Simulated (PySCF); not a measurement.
# C₂H₈AlAsS: core binding energies at several levels of theory

Aim: compute the core binding energies of C₂H₈AlAsS (`C[S][AlH][AsH]C`) at several levels, and see how far they spread and what each costs.

The runs use PySCF 2.14.0, with density-fitted response routines of our own; the level of theory stands in each step. All values are computed, except where a source is named. Atoms are numbered from 0 throughout.

## 1. The starting structure

13 atoms, charge 0, multiplicity 1; geometry from: GFN2-xTB. The atoms were then displaced at random by about 0.01 Å, so the start is not that level's minimum.

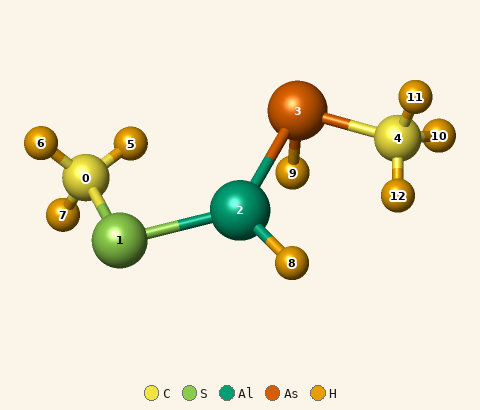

As it starts; carbon yellow, sulfur green, aluminium teal, arsenic orange, hydrogen amber, atoms numbered.

## 2. Relaxing the molecule at PBE0-D3(BJ)/def2-SVP

What the job is given:

```
{"job": {"xc": "PBE0", "basis": "def2-SVP", "d3": "d3bj", "grid": 1, "shake": 0.01, "kind": "geom"}, "charge": 0, "multiplicity": 1}
C     -2.857320    -0.295620     0.025100
S     -2.124200    -0.462950    -1.643980
Al    -0.021200    -0.278880    -1.058640
As     0.873260    -0.169860     1.210070
C      2.680920     0.006250     0.498220
H     -2.109920    -0.197590     0.795760
H     -3.497640    -1.137510     0.200160
H     -3.467530     0.636420     0.013000
H      0.946160    -0.119950    -2.254740
H      0.477010     1.305510     1.054580
H      3.236210     0.740480     1.098370
H      3.196890    -0.946280     0.604330
H      2.673200     0.319340    -0.552550
```

On the command line:

```sh
$ OMP_NUM_THREADS=1 python probes_run.py task.json out
```

This one command runs all jobs of the session in turn.

The log of the run:

```text
step   0  E = -2956.41178969  max force = 0.024887
step   1  E = -2956.41648168  max force = 0.003954
step   2  E = -2956.41726751  max force = 0.002025
step   3  E = -2956.41757306  max force = 0.001224
step   4  E = -2956.41768474  max force = 0.000885
step   5  E = -2956.41778841  max force = 0.000774
step   6  E = -2956.41782989  max force = 0.001182
step   7  E = -2956.41789424  max force = 0.001324
step   8  E = -2956.41799886  max force = 0.001333
step   9  E = -2956.41809899  max force = 0.000761
step  10  E = -2956.41813701  max force = 0.000307
step  11  E = -2956.41815876  max force = 0.000270
step  12  E = -2956.41818786  max force = 0.000543
step  13  E = -2956.41824747  max force = 0.001013
step  14  E = -2956.41831366  max force = 0.001076
step  15  E = -2956.41835866  max force = 0.000564
step  16  E = -2956.41837354  max force = 0.000162
optimisation converged
```

It took 2.7 min on 1 thread of Arm Neoverse V1, shared host; peak memory 0.58 GiB.

The steps of the relaxation:

```csv
step,energy from step 0 (eV),largest force component (eV/Å)
0,0.0000,1.2797
1,-0.1277,0.2033
2,-0.1491,0.1041
3,-0.1574,0.0629
4,-0.1604,0.0455
5,-0.1632,0.0398
6,-0.1644,0.0608
7,-0.1661,0.0681
8,-0.1690,0.0685
9,-0.1717,0.0391
10,-0.1727,0.0158
11,-0.1733,0.0139
12,-0.1741,0.0279
13,-0.1757,0.0521
14,-0.1775,0.0553
15,-0.1788,0.0290
16,-0.1792,0.0083
```

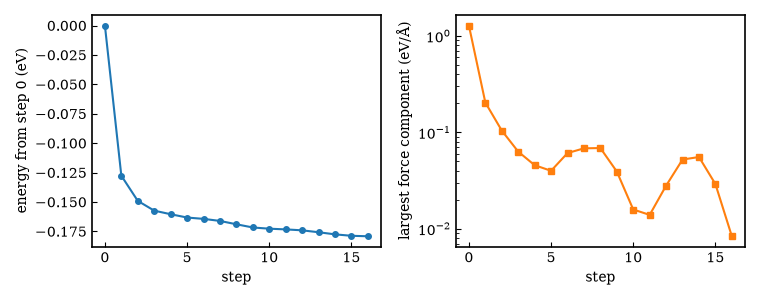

Energy and largest force along the relaxation.

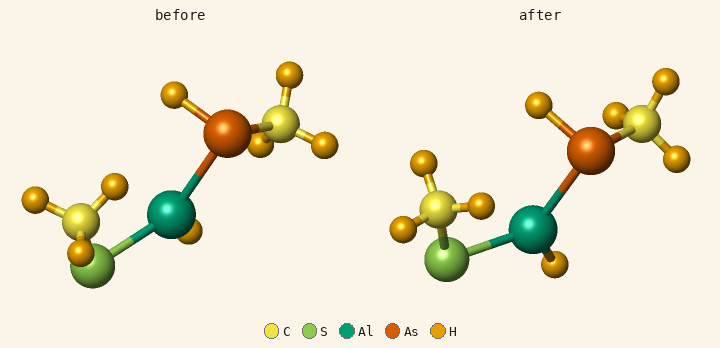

The geometry before (left) and after (right).

Close pairs (by a distance rule), those that changed most:

```csv
bond,before (Å),after (Å),change (Å)
Al2–H8,1.547,1.588,+0.042
As3–C4,1.951,1.986,+0.035
C0–H6,1.072,1.098,+0.026
C0–H5,1.078,1.099,+0.021
C0–H7,1.114,1.098,-0.016
Al2–As3,2.441,2.430,-0.011
C4–H11,1.088,1.099,+0.011
S1–Al2,2.191,2.181,-0.009
```

The final coordinates are the input of the step that follows.

```csv
at the end point,value
point group (found at 0.08 Å tolerance),C1
"rotational constants (GHz, main isotopes)","4.241, 0.908, 0.770"
dipole moment (D),1.58
```

## 3. Core holes by ΔSCF: SCAN, X2C

What the job is given:

```
{"job": {"kind": "xps"}, "charge": 0, "multiplicity": 1}
C     -2.805446    -0.029893     0.157610
S     -2.218310    -0.291550    -1.554433
Al    -0.059719    -0.483439    -1.305958
As     0.844254    -0.438308     0.949620
C      2.717733     0.028829     0.484878
H     -2.343129    -0.734049     0.863289
H     -3.890676    -0.197323     0.157072
H     -2.607822     0.999355     0.486688
H      0.785010    -0.731924    -2.627858
H      0.333949     0.990209     1.142169
H      3.251240     0.283663     1.411083
H      3.193658    -0.859949     0.047197
H      2.805046     0.863776    -0.221747
```

Level: delta-SCF UKS SCAN, pcX-2 on the ionised atom, pcseg-1 elsewhere, spin-free X2C.

The log of the run:

```text
ground state, core basis on atom 0 (C), 162 functions
  cycle   1  E = -2978.38640855  |g| = 4.51e-01
  cycle   2  E = -2978.30295739  |g| = 6.69e-01
  cycle   3  E = -2978.44733689  |g| = 9.41e-02
  cycle   4  E = -2978.45054322  |g| = 3.32e-02
  cycle   5  E = -2978.45086492  |g| = 1.31e-02
  cycle   6  E = -2978.45092403  |g| = 3.09e-03
  cycle   7  E = -2978.45092631  |g| = 8.87e-04
  cycle   8  E = -2978.45092870  |g| = 2.42e-04
  E(ground) = -2978.40052375 Eh
hole in C 1s of atom 0
  cycle   1  E = -2967.16811027  |g| = 1.50e+00
  cycle   2  E = -2964.94447359  |g| = 2.28e+00
  cycle   3  E = -2967.14782337  |g| = 8.67e-01
  cycle   4  E = -2967.65359405  |g| = 3.81e-01
  cycle   5  E = -2967.73838916  |g| = 1.25e-01
  cycle   6  E = -2967.74590348  |g| = 2.26e-02
  cycle   7  E = -2967.74622504  |g| = 7.86e-03
  cycle   8  E = -2967.74627617  |g| = 2.78e-03
  cycle   9  E = -2967.74628359  |g| = 2.03e-03
  cycle  10  E = -2967.74628953  |g| = 7.76e-04
  cycle  11  E = -2967.74628755  |g| = 3.29e-04
  E(ion) = -2967.69687579 Eh   <S^2> = 0.7760   hole on atom = 1.000   binding energy = 291.261 eV
ground state, core basis on atom 1 (S), 173 functions
  cycle   1  E = -2978.59781621  |g| = 4.05e-01
  cycle   2  E = -2978.59744666  |g| = 5.16e-02
  cycle   3  E = -2978.59618936  |g| = 8.32e-02
  cycle   4  E = -2978.59825166  |g| = 4.85e-03
  cycle   5  E = -2978.59825350  |g| = 1.63e-03
  cycle   6  E = -2978.59825814  |g| = 2.95e-04
  E(ground) = -2978.53392255 Eh
hole in S 1s of atom 1
  cycle   1  E = -2886.37238953  |g| = 5.08e+00
  cycle   2  E = -2885.00456125  |g| = 2.53e+00
  cycle   3  E = -2874.39973166  |g| = 2.99e+00
  cycle   4  E = -2887.56947066  |g| = 2.49e-01
  cycle   5  E = -2887.55860647  |g| = 2.77e-01
  cycle   6  E = -2887.60549991  |g| = 5.37e-02
  cycle   7  E = -2887.60705667  |g| = 1.64e-02
  cycle   8  E = -2887.60722363  |g| = 5.40e-03
  cycle   9  E = -2887.60724410  |g| = 2.62e-03
  cycle  10  E = -2887.60724751  |g| = 5.15e-04
  cycle  11  E = -2887.60724619  |g| = 1.63e-04
  E(ion) = -2887.53483201 Eh   <S^2> = 0.7515   hole on atom = 1.000   binding energy = 2476.211 eV
hole in S 2p of atom 1
  cycle   1  E = -2971.92538769  |g| = 1.53e+00
  cycle   2  E = -2970.28133205  |g| = 1.76e+00
  cycle   3  E = -2971.79201354  |g| = 8.88e-01
  cycle   4  E = -2972.36542886  |g| = 1.55e-01
  cycle   5  E = -2972.37378592  |g| = 1.25e-01
  cycle   6  E = -2972.38362837  |g| = 3.63e-02
  cycle   7  E = -2972.38447144  |g| = 1.22e-02
  cycle   8  E = -2972.38457283  |g| = 2.88e-03
  cycle   9  E = -2972.38458467  |g| = 1.31e-03
  cycle  10  E = -2972.38458504  |g| = 6.64e-04
  cycle  11  E = -2972.38458493  |g| = 2.66e-04
  E(ion) = -2972.32672792 Eh   <S^2> = 0.7552   hole on atom = 1.001   binding energy = 168.906 eV
  2p3/2 = 168.359 eV   2p1/2 = 169.595 eV
ground state, core basis on atom 2 (Al), 173 functions
  cycle   1  E = -2978.51859891  |g| = 2.42e-01
  cycle   2  E = -2978.51841150  |g| = 5.13e-02
  cycle   3  E = -2978.51793167  |g| = 5.69e-02
  cycle   4  E = -2978.51889859  |g| = 1.21e-02
  cycle   5  E = -2978.51893285  |g| = 1.03e-03
  cycle   6  E = -2978.51893345  |g| = 2.30e-04
  E(ground) = -2978.43310566 Eh
hole in Al 1s of atom 2
  cycle   1  E = -2919.91732016  |g| = 3.98e+00
  cycle   2  E = -2919.25779394  |g| = 2.32e+00
  cycle   3  E = -2919.94022714  |g| = 1.06e+00
  cycle   4  E = -2920.76864884  |g| = 4.89e-01
  cycle   5  E = -2920.93276319  |g| = 1.27e-01
  cycle   6  E = -2920.92897113  |g| = 1.41e-01
  cycle   7  E = -2920.94530570  |g| = 1.92e-02
  cycle   8  E = -2920.94549178  |g| = 9.06e-03
  cycle   9  E = -2920.94554342  |g| = 2.41e-03
  cycle  10  E = -2920.94554739  |g| = 1.13e-03
  cycle  11  E = -2920.94554605  |g| = 2.61e-04
  E(ion) = -2920.86340871 Eh   <S^2> = 0.7534   hole on atom = 1.000   binding energy = 1566.551 eV
hole in Al 2p of atom 2
  cycle   1  E = -2975.25493096  |g| = 1.08e+00
  cycle   2  E = -2974.56504980  |g| = 1.32e+00
  cycle   3  E = -2975.33912853  |g| = 4.98e-01
  cycle   4  E = -2975.54097378  |g| = 1.57e-01
  cycle   5  E = -2975.54846164  |g| = 9.92e-02
  cycle   6  E = -2975.55613111  |g| = 3.63e-02
  cycle   7  E = -2975.55713465  |g| = 8.71e-03
  cycle   8  E = -2975.55718060  |g| = 3.07e-03
  cycle   9  E = -2975.55718751  |g| = 1.24e-03
  cycle  10  E = -2975.55718855  |g| = 6.16e-04
  cycle  11  E = -2975.55718864  |g| = 2.39e-04
  E(ion) = -2975.47756223 Eh   <S^2> = 0.7591   hole on atom = 1.003   binding energy = 80.424 eV
  2p3/2 = 80.020 eV   2p1/2 = 80.546 eV
ground state, core basis on atom 4 (C), 162 functions
  cycle   1  E = -2978.45127053  |g| = 5.69e-02
  cycle   2  E = -2978.45119793  |g| = 2.23e-02
  cycle   3  E = -2978.45112075  |g| = 2.70e-02
  cycle   4  E = -2978.45134210  |g| = 1.82e-03
  cycle   5  E = -2978.45134512  |g| = 3.65e-04
  E(ground) = -2978.40080252 Eh
hole in C 1s of atom 4
  cycle   1  E = -2967.19321906  |g| = 1.51e+00
  cycle   2  E = -2964.27423966  |g| = 2.41e+00
  cycle   3  E = -2967.41519600  |g| = 6.63e-01
  cycle   4  E = -2967.61191016  |g| = 4.67e-01
  cycle   5  E = -2967.75337042  |g| = 1.77e-01
  cycle   6  E = -2967.77308377  |g| = 5.90e-02
  cycle   7  E = -2967.77560015  |g| = 1.59e-02
  cycle   8  E = -2967.77576329  |g| = 5.05e-03
  cycle   9  E = -2967.77578355  |g| = 2.17e-03
  cycle  10  E = -2967.77578729  |g| = 1.15e-03
  cycle  11  E = -2967.77578847  |g| = 5.27e-04
  cycle  12  E = -2967.77578628  |g| = 1.28e-04
  E(ion) = -2967.72469891 Eh   <S^2> = 0.7718   hole on atom = 1.000   binding energy = 290.512 eV
```

It took 45 s on 1 thread of Arm Neoverse V1, shared host; peak memory 0.68 GiB.

Binding energies by hole, beside the orbital energy of the ground state; the difference holds orbital relaxation and, for a density functional, its self-interaction error:

```csv
hole,stands for,environment,ΔSCF (eV; 2p as the shell's mean),−ε (eV),⟨S²⟩
C1s on C0,C0,methyl carbon bonded to S,291.26,274.7,0.776
S1s on S1,S1,"sulfur bonded to C, Al",2476.21,2414.6,0.751
S2p on S1,S1,"sulfur bonded to C, Al",168.77,157.7,0.755
Al1s on Al2,Al2,"aluminium bonded to As, S, H",1566.55,1518.5,0.753
Al2p on Al2,Al2,"aluminium bonded to As, S, H",80.20,71.1,0.759
C1s on C4,C4,methyl carbon bonded to As,290.51,274.0,0.772
```

With the spin-orbit splitting: S1 2p3/2 168.36, 2p1/2 169.60 eV; Al2 2p3/2 80.02, 2p1/2 80.55 eV. The table gives each 2p level as the mean over the whole 2p shell (two parts 2p3/2, one part 2p1/2), which differs a little from the single hole in the log.

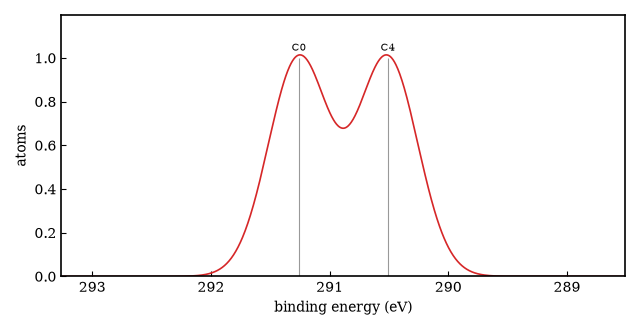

The C1s photoelectron lines, weighted by the number of atoms. Lines are broadened to a width of 0.60 eV (Gaussian).

## 4. Core-electron binding energies: B3LYP, X2C

Same as in step 3 but for these lines:

```diff
@@ -1,2 +1,2 @@
-{"job": {"kind": "xps"}, "charge": 0, "multiplicity": 1}
+{"job": {"kind": "xps", "xc": "B3LYP"}, "charge": 0, "multiplicity": 1}
 C     -2.805446    -0.029893     0.157610
```

Method: delta-SCF UKS B3LYP, pcX-2 on the ionised atom, pcseg-1 elsewhere, spin-free X2C.

The log of the run:

```text
ground state, core basis on atom 0 (C), 162 functions
  cycle   1  E = -2978.26704009  |g| = 3.71e-01
  cycle   2  E = -2978.24112076  |g| = 4.71e-01
  cycle   3  E = -2978.31256063  |g| = 5.25e-02
  cycle   4  E = -2978.31349458  |g| = 1.54e-02
  cycle   5  E = -2978.31356588  |g| = 4.24e-03
  cycle   6  E = -2978.31357227  |g| = 9.85e-04
  cycle   7  E = -2978.31357556  |g| = 3.02e-04
  E(ground) = -2978.31527310 Eh
hole in C 1s of atom 0
  cycle   1  E = -2967.03931632  |g| = 1.51e+00
  cycle   2  E = -2965.34586942  |g| = 2.17e+00
  cycle   3  E = -2967.35587378  |g| = 5.79e-01
  cycle   4  E = -2967.55441315  |g| = 2.86e-01
  cycle   5  E = -2967.60634521  |g| = 7.15e-02
  cycle   6  E = -2967.60883675  |g| = 1.82e-02
  cycle   7  E = -2967.60904733  |g| = 7.84e-03
  cycle   8  E = -2967.60908614  |g| = 2.04e-03
  cycle   9  E = -2967.60908934  |g| = 7.94e-04
  cycle  10  E = -2967.60909000  |g| = 4.35e-04
  E(ion) = -2967.61082450 Eh   <S^2> = 0.7625   hole on atom = 1.000   binding energy = 291.283 eV
ground state, core basis on atom 1 (S), 173 functions
  cycle   1  E = -2978.44824497  |g| = 2.23e-01
  cycle   2  E = -2978.44834811  |g| = 3.64e-02
  cycle   3  E = -2978.44835303  |g| = 2.34e-02
  cycle   4  E = -2978.44844469  |g| = 6.24e-03
  cycle   5  E = -2978.44845973  |g| = 9.97e-04
  cycle   6  E = -2978.44846057  |g| = 1.07e-04
  E(ground) = -2978.45026913 Eh
hole in S 1s of atom 1
  cycle   1  E = -2886.30603715  |g| = 5.14e+00
  cycle   2  E = -2885.10763992  |g| = 2.52e+00
  cycle   3  E = -2876.01020658  |g| = 2.93e+00
  cycle   4  E = -2887.49328172  |g| = 2.29e-01
  cycle   5  E = -2887.48684816  |g| = 2.65e-01
  cycle   6  E = -2887.52731168  |g| = 3.34e-02
  cycle   7  E = -2887.52796068  |g| = 9.96e-03
  cycle   8  E = -2887.52801883  |g| = 4.06e-03
  cycle   9  E = -2887.52802949  |g| = 2.08e-03
  cycle  10  E = -2887.52803146  |g| = 3.66e-04
  E(ion) = -2887.52980021 Eh   <S^2> = 0.7515   hole on atom = 1.000   binding energy = 2474.072 eV
hole in S 2p of atom 1
  cycle   1  E = -2971.80596869  |g| = 1.52e+00
  cycle   2  E = -2970.40977746  |g| = 1.70e+00
  cycle   3  E = -2971.88309796  |g| = 7.04e-01
  cycle   4  E = -2972.24145143  |g| = 1.06e-01
  cycle   5  E = -2972.24690148  |g| = 9.13e-02
  cycle   6  E = -2972.25129424  |g| = 1.92e-02
  cycle   7  E = -2972.25148983  |g| = 5.81e-03
  cycle   8  E = -2972.25151460  |g| = 1.17e-03
  cycle   9  E = -2972.25151578  |g| = 5.13e-04
  cycle  10  E = -2972.25151536  |g| = 1.87e-04
  E(ion) = -2972.25326881 Eh   <S^2> = 0.7530   hole on atom = 1.001   binding energy = 168.629 eV
  2p3/2 = 168.125 eV   2p1/2 = 169.350 eV
ground state, core basis on atom 2 (Al), 173 functions
  cycle   1  E = -2978.35429455  |g| = 1.36e-01
  cycle   2  E = -2978.35435170  |g| = 2.79e-02
  cycle   3  E = -2978.35434968  |g| = 1.87e-02
  cycle   4  E = -2978.35441540  |g| = 5.38e-03
  cycle   5  E = -2978.35442077  |g| = 2.92e-04
  E(ground) = -2978.35687028 Eh
hole in Al 1s of atom 2
  cycle   1  E = -2919.77987708  |g| = 4.02e+00
  cycle   2  E = -2919.36289149  |g| = 2.24e+00
  cycle   3  E = -2920.08312955  |g| = 9.37e-01
  cycle   4  E = -2920.67398261  |g| = 4.47e-01
  cycle   5  E = -2920.81789628  |g| = 9.27e-02
  cycle   6  E = -2920.82000579  |g| = 7.46e-02
  cycle   7  E = -2920.82444392  |g| = 9.66e-03
  cycle   8  E = -2920.82449608  |g| = 3.32e-03
  cycle   9  E = -2920.82450265  |g| = 1.02e-03
  cycle  10  E = -2920.82450439  |g| = 3.74e-04
  E(ion) = -2920.82691955 Eh   <S^2> = 0.7528   hole on atom = 1.000   binding energy = 1565.470 eV
hole in Al 2p of atom 2
  cycle   1  E = -2975.09760416  |g| = 1.08e+00
  cycle   2  E = -2974.64018045  |g| = 1.22e+00
  cycle   3  E = -2975.26546069  |g| = 3.94e-01
  cycle   4  E = -2975.38940875  |g| = 1.09e-01
  cycle   5  E = -2975.39580583  |g| = 4.81e-02
  cycle   6  E = -2975.39766411  |g| = 1.23e-02
  cycle   7  E = -2975.39777671  |g| = 2.74e-03
  cycle   8  E = -2975.39778360  |g| = 1.11e-03
  cycle   9  E = -2975.39778361  |g| = 5.12e-04
  cycle  10  E = -2975.39778755  |g| = 3.16e-04
  E(ion) = -2975.40018321 Eh   <S^2> = 0.7583   hole on atom = 1.003   binding energy = 80.456 eV
  2p3/2 = 80.199 eV   2p1/2 = 80.641 eV
ground state, core basis on atom 4 (C), 162 functions
  cycle   1  E = -2978.31361096  |g| = 4.34e-02
  cycle   2  E = -2978.31357165  |g| = 2.08e-02
  cycle   3  E = -2978.31362089  |g| = 1.64e-02
  cycle   4  E = -2978.31370378  |g| = 1.94e-03
  cycle   5  E = -2978.31370549  |g| = 3.45e-04
  E(ground) = -2978.31551850 Eh
hole in C 1s of atom 4
  cycle   1  E = -2967.05991764  |g| = 1.51e+00
  cycle   2  E = -2965.76580834  |g| = 2.06e+00
  cycle   3  E = -2967.52431881  |g| = 4.01e-01
  cycle   4  E = -2967.58084933  |g| = 2.71e-01
  cycle   5  E = -2967.63195753  |g| = 7.98e-02
  cycle   6  E = -2967.63605664  |g| = 1.51e-02
  cycle   7  E = -2967.63622318  |g| = 4.56e-03
  cycle   8  E = -2967.63624320  |g| = 1.43e-03
  cycle   9  E = -2967.63624478  |g| = 7.52e-04
  cycle  10  E = -2967.63624533  |g| = 2.00e-04
  E(ion) = -2967.63799662 Eh   <S^2> = 0.7620   hole on atom = 1.000   binding energy = 290.550 eV
```

Run time: 74 s. Hardware: 1 thread of Arm Neoverse V1, shared host; peak memory 0.81 GiB.

The holes in one table. −ε is the ground-state orbital energy:

```csv
hole,stands for,environment,ΔSCF (eV; 2p as the shell's mean),−ε (eV),⟨S²⟩
C1s on C0,C0,methyl carbon bonded to S,291.28,277.9,0.763
S1s on S1,S1,"sulfur bonded to C, Al",2474.07,2424.7,0.752
S2p on S1,S1,"sulfur bonded to C, Al",168.53,159.9,0.753
Al1s on Al2,Al2,"aluminium bonded to As, S, H",1565.47,1527.7,0.753
Al2p on Al2,Al2,"aluminium bonded to As, S, H",80.35,73.3,0.758
C1s on C4,C4,methyl carbon bonded to As,290.55,277.3,0.762
```

With the spin-orbit splitting: S1 2p3/2 168.13, 2p1/2 169.35 eV; Al2 2p3/2 80.20, 2p1/2 80.64 eV. The table gives each 2p level as the mean over the whole 2p shell (two parts 2p3/2, one part 2p1/2), which differs a little from the single hole in the log.

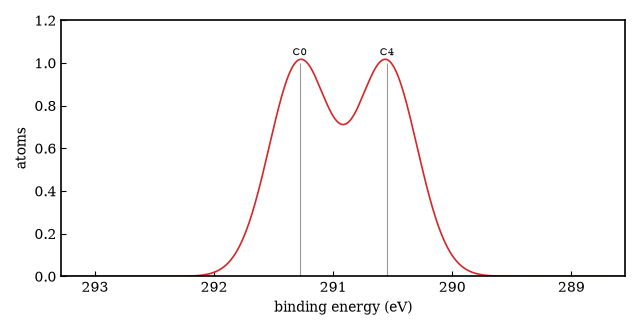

The C1s photoelectron lines, weighted by the number of atoms. Lines are broadened to a width of 0.60 eV (Gaussian).

(Part 1 of 4 ends here.)
